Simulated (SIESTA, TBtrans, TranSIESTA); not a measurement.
# Transport through Cu(111) with the stacking steps -, first of a series, part 3 of 4

How does the conductance change along a series of junctions, the first being Cu(111) with the stacking steps -? The current runs along the third cell vector; the first and last atoms are layers of the leads.

SIESTA 5.4.2, TranSIESTA 5.4.2 and TBtrans 5.4.2; PBE, numerical atomic orbitals (DZP), PseudoDojo norm-conserving files converted to PSML; Green functions with half-infinite leads (the session's first sound run).

So far, transmission at the Fermi level: step 4 (transmission at zero bias, 14 atoms, case reversed stacking …) 0.760; step 6 (16 atoms, case reversed stacking steps 2) 0.783; step 8 (15 atoms, case reversed stacking steps 3) 0.763.

In doubt: a PseudoDojo file used here is known to give poor structures and forces, which bears on pressures, cells, forces and phonons.

### Step 10. T(E) at 0 V, 17 atoms, case reversed stacking steps 4

This step: PBE, numerical atomic orbitals (DZP), PseudoDojo norm-conserving files converted to PSML; open system by non-equilibrium Green functions (TBtrans 5.4.2).

File TBT.fdf:

```
TS.Voltage 0 eV
%block TBT.k
  20 0 0 0.0
  0 20 0 0.0
  0 0 1 0.0
%endblock TBT.k
%block TBT.Contour.line
  from -1.02 eV to 1.02 eV
  delta 0.04 eV
  method mid-rule
%endblock TBT.Contour.line
TBT.T.Bulk true
TBT.DOS.Gf true
TBT.T.Eig 0
TBT.Elecs.Eta 0.0001 eV
%include DEV.fdf
```

Launch:

```
> OMP_NUM_THREADS=1 mpirun -n 4 tbtrans TBT.fdf > s3.tbt0.out
```

Log:

```text
[set-up: chosen lines alone; mixer, timer, moment and ruler lines and repeats of a warning are left out throughout]
                           *  WELCOME TO TBtrans  *
reinit: Reading from file TBT.fdf
reinit: System Label: DEV
tbt: Number of transport k-points = 202
tbt: Electronic temperature (reference)             =  300.0000 K
tbt: No applied bias
tbt:           >> Electrodes <<
tbt: >> Left
tbt:   Chemical shift                               =    0.000000 eV
tbt:   Electronic temperature                       =  300.000000 K
[...]
tbt:   Electronic temperature                       =  300.000000 K
tbt:   Electrode self-energy imaginary Eta          =  0.1000E-03 eV
ts:              >> TBtrans contour <<
 Left principal cell is perfect!
 Right principal cell is perfect!
Region (11): [A]-device
  [ 4 -- 14 ]
  [ 1 -- 3 ]
  [ 4 -- 6 ]
  [ 15 -- 17 ]
  [ 12 -- 14 ]
Region (5): [TRI] device region
tbt: [memory] sum of electrode and sparse: 5.374 MB
tbt: Estimated file size of DEV.TBT.nc: 12.823 MB
[...]
Currents (ensure entire Fermi function window):
Left -> Right, V [V] / I [A]:  0.00000     V /  0.00000     A
Left -> Right, V [V] / P [W]:  0.00000     V /  0.00000     W
```

Run time: 65 s. Hardware: 4 MPI ranks of Arm Neoverse V1, shared host; peak memory 0.2 GiB.

One spin. Table of transmission by energy, zero at the Fermi level:

```csv
energy (eV),transmission
-1.000,0.588
-0.880,0.618
-0.760,0.644
-0.640,0.656
-0.520,0.664
-0.400,0.693
-0.280,0.739
-0.240,0.778
-0.160,0.770
-0.040,0.752
0.000,0.754
0.040,0.757
0.160,0.762
0.280,0.773
0.400,0.778
0.520,0.800
0.600,0.856
0.640,0.829
0.760,0.830
0.880,0.836
1.000,0.826
```

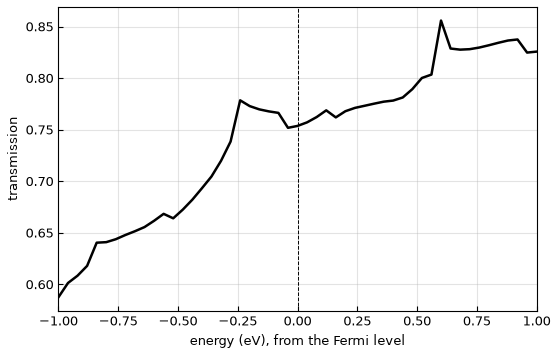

Transmission against energy.

The conductance is 0.756 G0, 0.65 % under that of the case reversed stacking steps 1. Per area that is a resistance of 9.8e-4 Ω µm², or 0.0561 fΩ m² once the contact resistance of the lead's 0.8022 channels (thermal mean) is taken off.

### Step 11. Self-consistent junction, 0 V, 19 atoms, case reversed stacking steps 5

This step: PBE, numerical atomic orbitals (DZP), PseudoDojo norm-conserving files converted to PSML; open system by non-equilibrium Green functions (TranSIESTA 5.4.2).

System of this step: Cu(111) with the stacking steps - - - - -. The cell holds 19 atoms: 19 Cu. Cell: a = 2.574 Å, b = 2.574 Å, c = 39.930 Å, α = 90.0°, β = 90.0°, γ = 60.0°. Regions: left electrode layer, 3 atoms (3 Cu); scattering region, 13 atoms (13 Cu); right electrode layer, 3 atoms (3 Cu). The structure's axis is c.

Changed here: reversed stacking steps 5.

File DEV.fdf:

```
SystemLabel DEV
NumberOfAtoms 19
NumberOfSpecies 1
%block ChemicalSpeciesLabel
  1 29 Cu
%endblock ChemicalSpeciesLabel
LatticeConstant 1.0 Ang
%block LatticeVectors
  2.573869 0.000000 0.000000
  1.286934 2.229036 0.000000
  0.000000 0.000000 39.929545
%endblock LatticeVectors
AtomicCoordinatesFormat Ang
%block AtomicCoordinatesAndAtomicSpecies
  0.000000 0.000000 1.050777 1
  1.286934 0.743012 3.152332 1
  2.573869 1.486024 5.253887 1
  0.000000 0.000000 7.355442 1
  1.286934 0.743012 9.456997 1
  2.573869 1.486024 11.558552 1
  1.286934 0.743012 13.660107 1
  0.000000 0.000000 15.761662 1
  2.573869 1.486024 17.863217 1
  1.286934 0.743012 19.964772 1
  0.000000 0.000000 22.066327 1
  1.286934 0.743012 24.167882 1
  2.573869 1.486024 26.269437 1
  0.000000 0.000000 28.370992 1
  1.286934 0.743012 30.472547 1
  2.573869 1.486024 32.574102 1
  0.000000 0.000000 34.675657 1
  1.286934 0.743012 36.777212 1
  2.573869 1.486024 38.878767 1
%endblock AtomicCoordinatesAndAtomicSpecies
XC.Functional GGA
XC.Authors PBE
PAO.BasisSize DZP
PAO.EnergyShift 0.01 Ry
PAO.SplitNorm 0.15
Mesh.Cutoff 300 Ry
ElectronicTemperature 300 K
Spin non-polarized
MaxSCFIterations 200
SCF.MustConverge true
SCF.DM.Tolerance 0.002
SCF.H.Tolerance 0.03 eV
TS.SCF.DM.Tolerance 0.0001
TS.SCF.H.Tolerance 2.205e-04 Ry
SCF.Mixer.Method Pulay
SCF.Mixer.Weight 0.05
SCF.Mixer.History 10
WriteMullikenPop 1
%block kgrid.MonkhorstPack
  10 0 0 0.0
  0 10 0 0.0
  0 0 2 0.0
%endblock kgrid.MonkhorstPack
%block TS.Elecs
  Left
  Right
%endblock TS.Elecs
%block TS.Elec.Left
  HS ELEC.TSHS
  DM-init bulk
  chemical-potential Left
  semi-inf-direction -A3
  electrode-position 1
  bulk true
  Eta 0.0001 eV
  Out-of-core true
  tbt.Out-of-core false
%endblock TS.Elec.Left
%block TS.Elec.Right
  HS ELEC.TSHS
  DM-init bulk
  chemical-potential Right
  semi-inf-direction +A3
  electrode-position end -1
  bulk true
  Eta 0.0001 eV
  Out-of-core true
  tbt.Out-of-core false
%endblock TS.Elec.Right
%block TS.ChemPots
  Left
  Right
%endblock TS.ChemPots
%block TS.ChemPot.Left
  mu V/2
  contour.eq
    begin
      C-Left
      T-Left
    end
%endblock TS.ChemPot.Left
%block TS.Contour.C-Left
  part circle
  from -130.0 eV + V/2 to -10 kT + V/2
  points 40
  method g-legendre
%endblock TS.Contour.C-Left
%block TS.Contour.T-Left
  part tail
  from prev to inf
  points 10
  method g-fermi
%endblock TS.Contour.T-Left
%block TS.ChemPot.Right
  mu -V/2
  contour.eq
    begin
      C-Right
      T-Right
    end
%endblock TS.ChemPot.Right
%block TS.Contour.C-Right
  part circle
  from -130.0 eV - V/2 to -10 kT - V/2
  points 40
  method g-legendre
%endblock TS.Contour.C-Right
%block TS.Contour.T-Right
  part tail
  from prev to inf
  points 10
  method g-fermi
%endblock TS.Contour.T-Right
TS.Elecs.Neglect.Principal true
TS.Contours.Eq.Pole 2.5 eV
%block TS.Contours.nEq
  neq
%endblock TS.Contours.nEq
%block TS.Contour.nEq.neq
  part line
  from -|V|/2 - 5 kT to |V|/2 + 5 kT
  delta 0.02 eV
  method mid-rule
%endblock TS.Contour.nEq.neq
Diag.ParallelOverK true
SaveElectrostaticPotential true
DM.UseSaveDM true
SolutionMethod transiesta
TS.Voltage 0 eV
TS.SCF.dQ.Converge false
TS.Contours.nEq.Eta 0.005 eV
```

Launch:

```
> OMP_NUM_THREADS=1 mpirun -n 4 siesta DEV.fdf > s4.scf0.out
```

Log:

```text
[...]
initatomlists: Number of atoms, orbitals, and projectors:     19   361   342
siesta: k-grid: Number of k-points = 116
ts: Voltage                                         =    0.0000 Volts
Attempting to read DM, EDM from TSDE file... Failed...
Attempting to read DM from file... Failed...
InitMesh: MESH = 24 x 24 x 432 = 248832
[...]
iscf     Eharris(eV)        E_KS(eV)     FreeEng(eV)     dDmax    Ef(eV) dHmax(eV)
[...]
ts-scf:   14  -106747.788441  -106747.785647  -106747.785647  0.000055 -2.601474  0.004428
[...]
ts-scf:   16  -106747.783376  -106747.784401  -106747.784401  0.000019 -2.601474  0.004214
ts-q:   246.763    56.763     0.236    56.763     0.236 -0.721E-03
ts-scf:   17  -106747.782802  -106747.783638  -106747.783638  0.000024 -2.601474  0.000878
[...]
SCF Convergence by DM+H criterion
max |DM_out - DM_in|         :     0.0000235505
max |H_out - H_in|      (eV) :     0.0008784817
     Q(TS) - Q(dev)          :    -0.0007211397
SCF cycle converged after 17 iterations
Total charge                  [Q]  :    360.99928
Excess charge                [dQ]  : -7.21140E-04
siesta:         Total =  -98008.246999
siesta:         Fermi =      -2.601474
Job completed
```

Elapsed: 4.3 min, on 4 MPI ranks; peak memory 0.88 GiB.

The open region is not held to a fixed charge; it ends 7.2e-4 electron under neutrality, which is small.

### Step 12. T(E) at 0 V, 19 atoms, case reversed stacking steps 5

This step: PBE, numerical atomic orbitals (DZP), PseudoDojo norm-conserving files converted to PSML; open system by non-equilibrium Green functions (TBtrans 5.4.2).

TBT.fdf is that of step 10.

Launch:

```
> OMP_NUM_THREADS=1 mpirun -n 4 tbtrans TBT.fdf > s4.tbt0.out
```

Log:

```text
[set-up: chosen lines alone; mixer, timer, moment and ruler lines and repeats of a warning are left out throughout]
                           *  WELCOME TO TBtrans  *
reinit: Reading from file TBT.fdf
reinit: System Label: DEV
tbt: Number of transport k-points = 202
tbt: Electronic temperature (reference)             =  300.0000 K
tbt: No applied bias
tbt:           >> Electrodes <<
tbt: >> Left
tbt:   Chemical shift                               =    0.000000 eV
tbt:   Electronic temperature                       =  300.000000 K
[...]
tbt:   Electronic temperature                       =  300.000000 K
tbt:   Electrode self-energy imaginary Eta          =  0.1000E-03 eV
ts:              >> TBtrans contour <<
 Left principal cell is perfect!
 Right principal cell is perfect!
Region (13): [A]-device
  [ 4 -- 16 ]
  [ 1 -- 3 ]
  [ 4 -- 6 ]
  [ 17 -- 19 ]
  [ 14 -- 16 ]
Region (5): [TRI] device region
tbt: [memory] sum of electrode and sparse: 5.892 MB
tbt: Estimated file size of DEV.TBT.nc: 14.316 MB
[...]
Currents (ensure entire Fermi function window):
Left -> Right, V [V] / I [A]:  0.00000     V /  0.00000     A
Left -> Right, V [V] / P [W]:  0.00000     V /  0.00000     W
```

The job ended after 68 s (4 MPI ranks; peak memory 0.21 GiB).

One spin. The transmission by energy, zero at the Fermi level:

```csv
energy (eV),transmission
-1.000,0.585
-0.880,0.597
-0.760,0.647
-0.640,0.666
-0.520,0.664
-0.400,0.692
-0.280,0.726
-0.160,0.753
-0.040,0.754
0.000,0.761
0.040,0.770
0.120,0.791
0.160,0.781
0.280,0.773
0.400,0.763
0.520,0.794
0.600,0.854
0.640,0.828
0.760,0.839
0.880,0.842
1.000,0.823
```

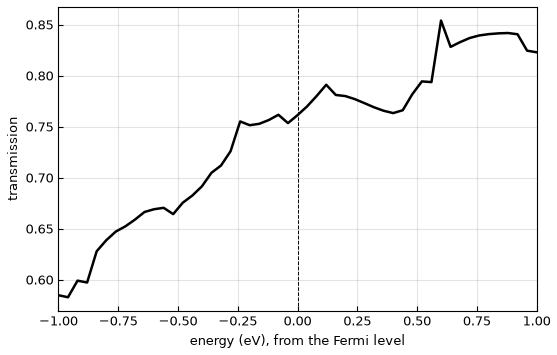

Transmission against energy.

The conductance is 0.763 G0, within 0.5 % of that of the case reversed stacking steps 1. Per area that is a resistance of 9.7e-4 Ω µm², or 0.0469 fΩ m² once the contact resistance of the lead's 0.8022 channels (thermal mean) is taken off.

### Step 13. The junction at zero bias, 20 atoms, case reversed stacking steps 7

This step: PBE, numerical atomic orbitals (DZP), PseudoDojo norm-conserving files converted to PSML; open system by non-equilibrium Green functions (TranSIESTA 5.4.2).

System of this step: Cu(111) with the stacking steps - - - - - - -. The cell holds 20 atoms: 20 Cu. Cell: a = 2.574 Å, b = 2.574 Å, c = 42.031 Å, α = 90.0°, β = 90.0°, γ = 60.0°. Regions: left electrode layer, 3 atoms (3 Cu); scattering region, 14 atoms (14 Cu); right electrode layer, 3 atoms (3 Cu). The structure's axis is c.

Changed here: reversed stacking steps 7.

DEV.fdf, as its differences from that of step 11:

```diff
@@ -1,3 +1,3 @@
 SystemLabel DEV
-NumberOfAtoms 19
+NumberOfAtoms 20
 NumberOfSpecies 1
@@ -10,3 +10,3 @@
   1.286934 2.229036 0.000000
-  0.000000 0.000000 39.929545
+  0.000000 0.000000 42.031100
 %endblock LatticeVectors
@@ -25,10 +25,11 @@
   0.000000 0.000000 22.066327 1
-  1.286934 0.743012 24.167882 1
-  2.573869 1.486024 26.269437 1
-  0.000000 0.000000 28.370992 1
-  1.286934 0.743012 30.472547 1
-  2.573869 1.486024 32.574102 1
-  0.000000 0.000000 34.675657 1
-  1.286934 0.743012 36.777212 1
-  2.573869 1.486024 38.878767 1
+  2.573869 1.486024 24.167882 1
+  1.286934 0.743012 26.269437 1
+  2.573869 1.486024 28.370992 1
+  0.000000 0.000000 30.472547 1
+  1.286934 0.743012 32.574102 1
+  2.573869 1.486024 34.675657 1
+  0.000000 0.000000 36.777212 1
+  1.286934 0.743012 38.878767 1
+  2.573869 1.486024 40.980322 1
 %endblock AtomicCoordinatesAndAtomicSpecies
```

Launch:

```
> OMP_NUM_THREADS=1 mpirun -n 4 siesta DEV.fdf > s5.scf0.out
```

Log:

```text
[...]
initatomlists: Number of atoms, orbitals, and projectors:     20   380   360
siesta: k-grid: Number of k-points = 116
ts: Voltage                                         =    0.0000 Volts
Attempting to read DM, EDM from TSDE file... Failed...
Attempting to read DM from file... Failed...
InitMesh: MESH = 24 x 24 x 450 = 259200
[...]
iscf     Eharris(eV)        E_KS(eV)     FreeEng(eV)     dDmax    Ef(eV) dHmax(eV)
[...]
ts-scf:   14  -111906.136934  -111906.142393  -111906.142393  0.000113 -2.586708  0.006797
[...]
ts-scf:   16  -111906.143472  -111906.142240  -111906.142240  0.000023 -2.586708  0.005223
ts-q:   265.764    56.763     0.237    56.763     0.237  0.793E-03
ts-scf:   17  -111906.137574  -111906.139947  -111906.139947  0.000020 -2.586708  0.002025
[...]
SCF Convergence by DM+H criterion
max |DM_out - DM_in|         :     0.0000198155
max |H_out - H_in|      (eV) :     0.0020252239
     Q(TS) - Q(dev)          :     0.0007932603
SCF cycle converged after 17 iterations
Total charge                  [Q]  :    380.00079
Excess charge                [dQ]  :  7.93260E-04
siesta:         Total = -103166.603308
siesta:         Fermi =      -2.586708
Job completed
```

It took 4.7 min on 4 MPI ranks; peak memory 0.9 GiB.

The open region is not held to a fixed charge; it ends 7.9e-4 electron over neutrality, which is small.

### Step 14. Transmission at zero bias, 20 atoms, case reversed stacking steps 7

This step: PBE, numerical atomic orbitals (DZP), PseudoDojo norm-conserving files converted to PSML; open system by non-equilibrium Green functions (TBtrans 5.4.2).

TBT.fdf is that of step 12.

Launch:

```
> OMP_NUM_THREADS=1 mpirun -n 4 tbtrans TBT.fdf > s5.tbt0.out
```

Log:

```text
[set-up: chosen lines alone; mixer, timer, moment and ruler lines and repeats of a warning are left out throughout]
                           *  WELCOME TO TBtrans  *
reinit: Reading from file TBT.fdf
reinit: System Label: DEV
tbt: Number of transport k-points = 202
tbt: Electronic temperature (reference)             =  300.0000 K
tbt: No applied bias
tbt:           >> Electrodes <<
tbt: >> Left
tbt:   Chemical shift                               =    0.000000 eV
tbt:   Electronic temperature                       =  300.000000 K
[...]
tbt:   Electronic temperature                       =  300.000000 K
tbt:   Electrode self-energy imaginary Eta          =  0.1000E-03 eV
ts:              >> TBtrans contour <<
 Left principal cell is perfect!
 Right principal cell is perfect!
Region (14): [A]-device
  [ 4 -- 17 ]
  [ 1 -- 3 ]
  [ 4 -- 6 ]
  [ 18 -- 20 ]
  [ 15 -- 17 ]
Region (6): [TRI] device region
tbt: [memory] sum of electrode and sparse: 6.151 MB
tbt: Estimated file size of DEV.TBT.nc: 15.063 MB
[...]
Currents (ensure entire Fermi function window):
Left -> Right, V [V] / I [A]:  0.00000     V /  0.00000     A
Left -> Right, V [V] / P [W]:  0.00000     V /  0.00000     W
```

The job ended after 69 s (4 MPI ranks; peak memory 0.22 GiB).

One spin. The transmission by energy, zero at the Fermi level:

```csv
energy (eV),transmission
-1.000,0.569
-0.880,0.590
-0.760,0.650
-0.640,0.661
-0.560,0.695
-0.520,0.683
-0.400,0.685
-0.280,0.694
-0.160,0.783
-0.120,0.794
-0.040,0.774
0.000,0.768
0.040,0.768
0.160,0.755
0.280,0.762
0.400,0.780
0.520,0.794
0.600,0.846
0.640,0.821
0.760,0.837
0.880,0.841
1.000,0.823
```

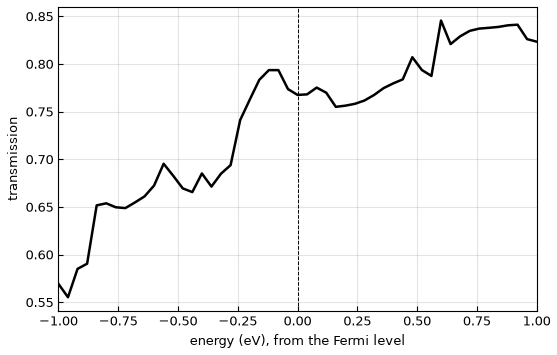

Transmission against energy.

The conductance is 0.772 G0, 1.4 % over that of the case reversed stacking steps 1. Per area that is a resistance of 9.6e-4 Ω µm², or 0.0360 fΩ m² once the contact resistance of the lead's 0.8022 channels (thermal mean) is taken off.

### Step 15. Self-consistent junction, 0 V, 22 atoms, case reversed stacking steps 8

This step: PBE, numerical atomic orbitals (DZP), PseudoDojo norm-conserving files converted to PSML; open system by non-equilibrium Green functions (TranSIESTA 5.4.2).

System of this step: Cu(111) with the stacking steps - - - - - - - -. The cell holds 22 atoms: 22 Cu. Cell: a = 2.574 Å, b = 2.574 Å, c = 46.234 Å, α = 90.0°, β = 90.0°, γ = 60.0°. Regions: left electrode layer, 3 atoms (3 Cu); scattering region, 16 atoms (16 Cu); right electrode layer, 3 atoms (3 Cu). The structure's axis is c.

Changed here: reversed stacking steps 8.

DEV.fdf, as its differences from that of step 13:

```diff
@@ -1,3 +1,3 @@
 SystemLabel DEV
-NumberOfAtoms 20
+NumberOfAtoms 22
 NumberOfSpecies 1
@@ -10,3 +10,3 @@
   1.286934 2.229036 0.000000
-  0.000000 0.000000 42.031100
+  0.000000 0.000000 46.234210
 %endblock LatticeVectors
@@ -27,9 +27,11 @@
   1.286934 0.743012 26.269437 1
-  2.573869 1.486024 28.370992 1
-  0.000000 0.000000 30.472547 1
-  1.286934 0.743012 32.574102 1
-  2.573869 1.486024 34.675657 1
-  0.000000 0.000000 36.777212 1
-  1.286934 0.743012 38.878767 1
-  2.573869 1.486024 40.980322 1
+  0.000000 0.000000 28.370992 1
+  1.286934 0.743012 30.472547 1
+  2.573869 1.486024 32.574102 1
+  0.000000 0.000000 34.675657 1
+  1.286934 0.743012 36.777212 1
+  2.573869 1.486024 38.878767 1
+  0.000000 0.000000 40.980322 1
+  1.286934 0.743012 43.081877 1
+  2.573869 1.486024 45.183432 1
 %endblock AtomicCoordinatesAndAtomicSpecies
```

Launch:

```
> OMP_NUM_THREADS=1 mpirun -n 4 siesta DEV.fdf > s6.scf0.out
```

Log:

```text
[...]
initatomlists: Number of atoms, orbitals, and projectors:     22   418   396
siesta: k-grid: Number of k-points = 116
ts: Voltage                                         =    0.0000 Volts
Attempting to read DM, EDM from TSDE file... Failed...
Attempting to read DM from file... Failed...
InitMesh: MESH = 24 x 24 x 486 = 279936
[...]
iscf     Eharris(eV)        E_KS(eV)     FreeEng(eV)     dDmax    Ef(eV) dHmax(eV)
[...]
ts-scf:   50  -122222.790882  -122222.791543  -122222.791543  0.000298 -2.582467  0.015132
[...]
ts-scf:   52  -122222.794331  -122222.794816  -122222.794816  0.000114 -2.582467  0.002352
ts-q:   303.765    56.763     0.237    56.763     0.237  0.141E-02
ts-scf:   53  -122222.794868  -122222.794845  -122222.794845  0.000057 -2.582467  0.002483
[...]
SCF Convergence by DM+H criterion
max |DM_out - DM_in|         :     0.0000570551
max |H_out - H_in|      (eV) :     0.0024827923
     Q(TS) - Q(dev)          :     0.0014113464
SCF cycle converged after 53 iterations
Total charge                  [Q]  :    418.00141
Excess charge                [dQ]  :  1.41135E-03
siesta:         Total = -113483.258206
siesta:         Fermi =      -2.582467
Job completed
```

Elapsed: 10 min, on 4 MPI ranks; peak memory 0.94 GiB.

The open region is not held to a fixed charge; it ends 0.0014 electron over neutrality, which is small.

(Continued in part 4 of 4.)

[Logs are printed without paths, hosts, clocks, repeated set-up lines and the standing remarks that a program may print on its own settings, such as how far it seeks lower states.]

[Hosts, paths, dates, database ids (printed as entryN), source tags and the programs' standing remarks are cut or masked in the printed files.]

[The hand estimate by Mott's formula is printed only where it lies within 25 % of the full integral.]
